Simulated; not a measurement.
## Run report: CH$_{4}$Si (charge +1), geometry relaxation

- system: CH$_{4}$Si, charge +1, multiplicity 2
- method: r2SCAN/def2-SVP, UKS

The geometry comes from this level: PBE0-D4/def2-TZVP. Figures and captions count atoms from 1; the log counts them from 0 in places.

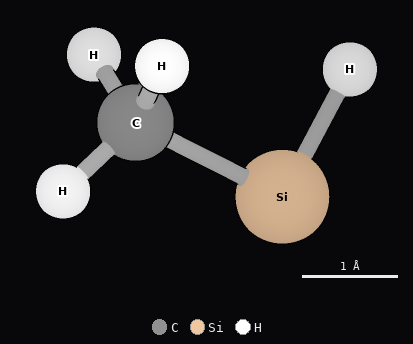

The structure as given in the input (ball-and-stick view, seen at a tilt).

The input
```yaml
basis:
  gaussian: {orbitals: def2-SVP}
crystal:
  periodic: [false, false, false]
  atoms:
    - {symbol: C, position_ang: [-0.093500, -0.366000, -0.370300]}
    - {symbol: Si, position_ang: [0.917300, 0.209800, 1.122300]}
    - {symbol: H, position_ang: [-1.156900, -0.410100, -0.102200]}
    - {symbol: H, position_ang: [0.215000, -1.335600, -0.763000]}
    - {symbol: H, position_ang: [-0.024000, 0.382000, -1.170800]}
    - {symbol: H, position_ang: [0.142200, 1.520000, 1.284000]}
total_charge: 1
relax: {}
magnetization: {spin_polarized: true, initial_magnetization: 1}
hamiltonian: {xc: r2scan}
```

Hardware: 1 thread of Arm Neoverse V2, 112 GiB of memory available, shared host.

Command:
```bash
dft run run.yaml --threads 1 --pin off --max-ram 3480MiB --events-out events.jsonl --progress --plain --runs-dir runs
```

Log
```
The last accepted step is kept in runs//last_step.txt (removed where the run ends without a failure and the disk answers)
Functional definition: r2SCAN
  name "r2SCAN"
  parameter k0 = 0.174
  parameter k1 = 0.065
  parameter a1 = 4.9479
  exchange = r2scan_x(k0 = k0, k1 = k1, a1 = a1)
  correlation = r2scan_c
586 factors; their error is unknown
mean field evaluation 1: about -8950.6619 eV, gradient 5.1e1 eV
mean field evaluation 2: about -8873.3811 eV, gradient 9.2e1 eV
mean field evaluation 4: about -8964.3948 eV, gradient 4.8e0 eV
mean field evaluation 8: about -8964.5611 eV, gradient 2.0e-1 eV
mean field evaluation 16: about -8964.5195 eV, gradient 4.4e-4 eV
mean field -8964.51950760 eV, -329.4400155348 hartree, gradient 2.8e-5 eV, S^2 0.753630; 0 other end points of the search recorded, 0 dependent functions left out
the calculation of the forces begins
reference -8964.51951695 eV, -329.4400158782 hartree; 12, 11 occupied and 40, 41 virtual orbitals, 586 factors
relax step   1: F+E_penalty+E_count = -8964.51950760 eV  Δ(F+E_penalty+E_count) = +0.000e0 eV  max|allowed force component| = 2.002e0 eV/Å  Δτ_max = 0.0000 Å  (32 SCF iters, accepted)
these checks for a lower state are left out or cut short: starts, cluster_reference, orbital_swaps, neighbouring_geometries, increment
586 factors; their error is unknown
mean field -8964.89442760 eV, -329.4537935907 hartree, gradient 1.9e-5 eV, S^2 0.753124; 0 other end points of the search recorded, 0 dependent functions left out
the calculation of the forces begins
reference -8964.89443697 eV, -329.4537939348 hartree; 12, 11 occupied and 40, 41 virtual orbitals, 586 factors
relax step   2: F+E_penalty+E_count = -8964.89442760 eV  Δ(F+E_penalty+E_count) = -3.749e-1 eV  max|allowed force component| = 7.421e-1 eV/Å  Δτ_max = 0.1985 Å  (33 SCF iters, accepted)
these checks for a lower state are left out or cut short: starts, cluster_reference, orbital_swaps, neighbouring_geometries, increment
586 factors; their error is unknown
mean field evaluation 32: about -8964.9363 eV, gradient 1.6e-5 eV
mean field -8964.93625066 eV, -329.4553305597 hartree, gradient 1.6e-5 eV, S^2 0.752857; 0 other end points of the search recorded, 0 dependent functions left out
the calculation of the forces begins
reference -8964.93626001 eV, -329.4553309035 hartree; 12, 11 occupied and 40, 41 virtual orbitals, 586 factors
relax step   3: F+E_penalty+E_count = -8964.93625066 eV  Δ(F+E_penalty+E_count) = -4.182e-2 eV  max|allowed force component| = 2.568e-1 eV/Å  Δτ_max = 0.0585 Å  (33 SCF iters, accepted)
these checks for a lower state are left out or cut short: starts, cluster_reference, orbital_swaps, neighbouring_geometries, increment
586 factors; their error is unknown
mean field -8964.94936160 eV, -329.4558123777 hartree, gradient 2.6e-5 eV, S^2 0.752704; 0 other end points of the search recorded, 0 dependent functions left out
the calculation of the forces begins
reference -8964.94937095 eV, -329.4558127215 hartree; 12, 11 occupied and 40, 41 virtual orbitals, 586 factors
relax step   4: F+E_penalty+E_count = -8964.94936160 eV  Δ(F+E_penalty+E_count) = -1.311e-2 eV  max|allowed force component| = 1.455e-1 eV/Å  Δτ_max = 0.0440 Å  (32 SCF iters, accepted)
these checks for a lower state are left out or cut short: starts, cluster_reference, orbital_swaps, neighbouring_geometries, increment
586 factors; their error is unknown
mean field -8964.95261011 eV, -329.4559317584 hartree, gradient 1.4e-5 eV, S^2 0.752668; 0 other end points of the search recorded, 0 dependent functions left out
the calculation of the forces begins
reference -8964.95261948 eV, -329.4559321027 hartree; 12, 11 occupied and 40, 41 virtual orbitals, 586 factors
relax step   5: F+E_penalty+E_count = -8964.95261011 eV  Δ(F+E_penalty+E_count) = -3.249e-3 eV  max|allowed force component| = 1.640e-1 eV/Å  Δτ_max = 0.0560 Å  (33 SCF iters, accepted)
these checks for a lower state are left out or cut short: starts, cluster_reference, orbital_swaps, neighbouring_geometries, increment
586 factors; their error is unknown
mean field -8964.95523401 eV, -329.4560281848 hartree, gradient 8.2e-6 eV, S^2 0.752630; 0 other end points of the search recorded, 0 dependent functions left out
the calculation of the forces begins
reference -8964.95524338 eV, -329.4560285291 hartree; 12, 11 occupied and 40, 41 virtual orbitals, 586 factors
relax step   6: F+E_penalty+E_count = -8964.95523401 eV  Δ(F+E_penalty+E_count) = -2.624e-3 eV  max|allowed force component| = 2.765e-2 eV/Å  Δτ_max = 0.0158 Å  (33 SCF iters, accepted)
these checks for a lower state are left out or cut short: starts, cluster_reference, orbital_swaps, neighbouring_geometries, increment
586 factors; their error is unknown
mean field -8964.95537113 eV, -329.4560332240 hartree, gradient 2.1e-5 eV, S^2 0.752642; 0 other end points of the search recorded, 0 dependent functions left out
the calculation of the forces begins
reference -8964.95538050 eV, -329.4560335683 hartree; 12, 11 occupied and 40, 41 virtual orbitals, 586 factors
relax step   7: F+E_penalty+E_count = -8964.95537113 eV  Δ(F+E_penalty+E_count) = -1.371e-4 eV  max|allowed force component| = 3.704e-3 eV/Å  Δτ_max = 0.0086 Å  (26 SCF iters, accepted)
586 factors; their error is unknown
mean field evaluation 64: about -8903.1240 eV, gradient 8.6e1 eV
```

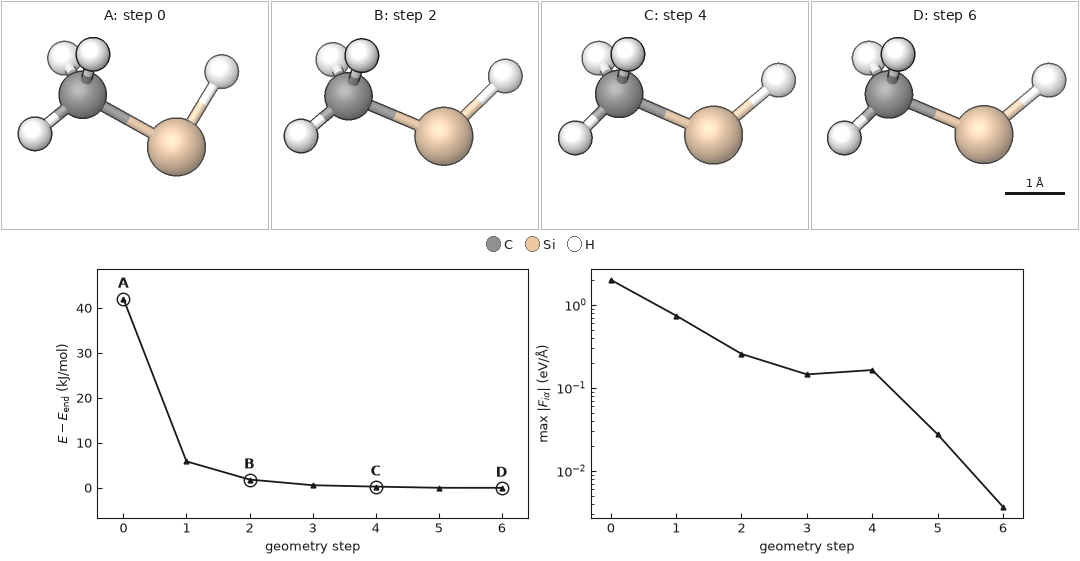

Frames of the relaxation (ball-and-stick view, seen at a tilt) above the curves, on which the letters mark them (the first geometry is step 0 here and step 1 in the log).

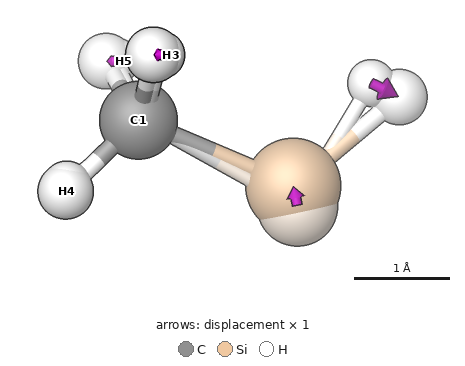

Start (faint) and end (solid) with the displacements as pink arrows, at true length (ball-and-stick view, seen at a tilt). The two geometries are laid on each other by the best rigid fit. The energy falls by 42.1 kJ/mol in 6 geometry steps. Largest force component: 2 eV/Å at the start, 0.0037 eV/Å at the end. The largest move after the best rigid fit is that of H6, 0.34 Å. Largest moves by element: H 0.34 Å, Si 0.22 Å, C 0.07 Å. Among the contacts that change: C1–Si2 1.892 → 1.824 Å, Si2–H6 1.531 → 1.499 Å, C1–H3 1.098 → 1.110 Å, C1–H4 1.091 → 1.100 Å. Among the angles that change: C1–Si2–H6 94.2° → 119.2°, Si2–C1–H3 109.7° → 107.3°. (Atoms are counted from 1 in the order of the input.)

```
mean field -8964.95537113 eV, -329.4560332240 hartree, gradient 2.2e-5 eV, S^2 0.752642; 1 other end points of the search recorded, 0 dependent functions left out
the calculation of the forces begins
reference -8964.95538050 eV, -329.4560335683 hartree; 12, 11 occupied and 40, 41 virtual orbitals, 586 factors
Total energy: -8964.95538050 eV, -329.4560335683 hartree
Atom 0 at    -0.110731    -0.406779    -0.419537 Å, force     0.001517     0.000900     0.001651 eV/Å
Atom 1 at     0.750498     0.307051     1.021813 Å, force     0.000474     0.002895     0.002991 eV/Å
Atom 2 at    -1.187142    -0.481420    -0.157898 Å, force    -0.000826    -0.000129    -0.001476 eV/Å
Atom 3 at     0.267722    -1.386503    -0.745993 Å, force    -0.000457     0.000565    -0.000034 eV/Å
Atom 4 at    -0.031734     0.327811    -1.248353 Å, force    -0.001404    -0.000526    -0.000935 eV/Å
Atom 5 at     0.311487     1.639939     1.549968 Å, force     0.000696    -0.003704    -0.002197 eV/Å
Dipole moment:     0.059985     0.103680     0.140366 e Å
```

Trajectory as extended XYZ (Å, eV, eV/Å), 7 frames, from step=1 to step=7
```
6
Properties=species:S:1:pos:R:3:forces:R:3 step=1 energy=-8964.51951
C    -0.0935   -0.3660   -0.3703    1.2107  -1.0200   0.5056
Si    0.9173    0.2098    1.1223   -2.0022   0.8121  -1.4972
H    -1.1569   -0.4101   -0.1022   -0.2935   0.0241   0.5089
H     0.2150   -1.3356   -0.7630   -0.0765  -0.3070  -0.3086
H    -0.0240    0.3820   -1.1708    0.3390   0.4639  -0.0923
H     0.1422    1.5200    1.2840    0.8225   0.0270   0.8837
6
Properties=species:S:1:pos:R:3:forces:R:3 step=2 energy=-8964.89443
C    -0.0875   -0.4283   -0.4106    0.3335   0.2758   0.5535
Si    0.8125    0.2730    1.0596   -0.7421   0.2455  -0.5953
H    -1.1489   -0.4391   -0.0905   -0.0747  -0.0374   0.0111
H     0.2086   -1.3986   -0.8169    0.1126  -0.1684  -0.0057
H     0.0034    0.3668   -1.1781    0.0175   0.0280  -0.0781
H     0.2121    1.6263    1.4365    0.3531  -0.3437   0.1145
6
Properties=species:S:1:pos:R:3:forces:R:3 step=3 energy=-8964.93625
C    -0.0909   -0.4296   -0.4154    0.0104   0.2568   0.2000
Si    0.7728    0.2883    1.0295   -0.1588   0.1552  -0.0497
H    -1.1573   -0.4492   -0.1016   -0.0165  -0.0569  -0.1004
H     0.2285   -1.4053   -0.8008    0.0641  -0.0495   0.0311
H    -0.0009    0.3598   -1.1932   -0.0494  -0.0792  -0.0698
H     0.2479    1.6362    1.4815    0.1502  -0.2263  -0.0112
6
Properties=species:S:1:pos:R:3:forces:R:3 step=4 energy=-8964.94936
C    -0.0967   -0.4216   -0.4156   -0.1058   0.1455  -0.0051
Si    0.7572    0.2998    1.0221    0.0443   0.0212   0.0638
H    -1.1701   -0.4609   -0.1262    0.0241  -0.0495  -0.0707
H     0.2472   -1.4008   -0.7779    0.0287   0.0173   0.0432
H    -0.0156    0.3469   -1.2159   -0.0235  -0.0824  -0.0258
H     0.2781    1.6367    1.5135    0.0321  -0.0521  -0.0055
6
Properties=species:S:1:pos:R:3:forces:R:3 step=5 energy=-8964.95261
C    -0.1164   -0.3986   -0.4193    0.0500  -0.0409   0.0222
Si    0.7556    0.2985    1.0209   -0.0791   0.1640   0.0391
H    -1.1910   -0.4875   -0.1579   -0.0125   0.0470  -0.0061
H     0.2703   -1.3743   -0.7343    0.0204  -0.1457  -0.0866
H    -0.0288    0.3268   -1.2544   -0.0349   0.0315   0.0137
H     0.3105    1.6351    1.5450    0.0562  -0.0560   0.0177
6
Properties=species:S:1:pos:R:3:forces:R:3 step=6 energy=-8964.95523
C    -0.1117   -0.4063   -0.4202    0.0062  -0.0079  -0.0007
Si    0.7482    0.3100    1.0216    0.0131  -0.0277  -0.0066
H    -1.1886   -0.4837   -0.1621   -0.0051   0.0005   0.0067
H     0.2696   -1.3866   -0.7441   -0.0039   0.0209   0.0116
H    -0.0340    0.3250   -1.2518    0.0040   0.0067  -0.0015
H     0.3166    1.6417    1.5567   -0.0142   0.0075  -0.0095
6
Properties=species:S:1:pos:R:3:forces:R:3 step=7 energy=-8964.95537
C    -0.1107   -0.4068   -0.4195    0.0015   0.0009   0.0017
Si    0.7505    0.3071    1.0218    0.0005   0.0029   0.0030
H    -1.1871   -0.4814   -0.1579   -0.0008  -0.0001  -0.0015
H     0.2677   -1.3865   -0.7460   -0.0005   0.0006   0.0000
H    -0.0317    0.3278   -1.2484   -0.0014  -0.0005  -0.0009
H     0.3115    1.6399    1.5500    0.0007  -0.0037  -0.0022
```

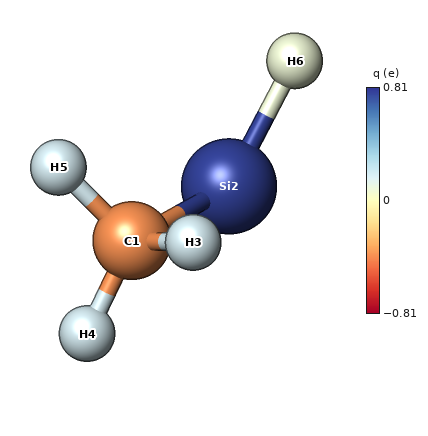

Mulliken charges, as the colour of each atom (ball-and-stick view, seen at a tilt; atoms are numbered from 1 in the order of the input). By element: C −0.39, Si +0.77 and H +0.07 to +0.18 e.

Results in brief

```tsv
quantity	value
outcome	converged
total energy	−329.456034 hartree
basis functions	52
largest force	0.004 eV/Å
⟨S²⟩	0.753
SCF solution under orbital rotations	stable
wall time	26 s
peak memory	0.14 GiB
```
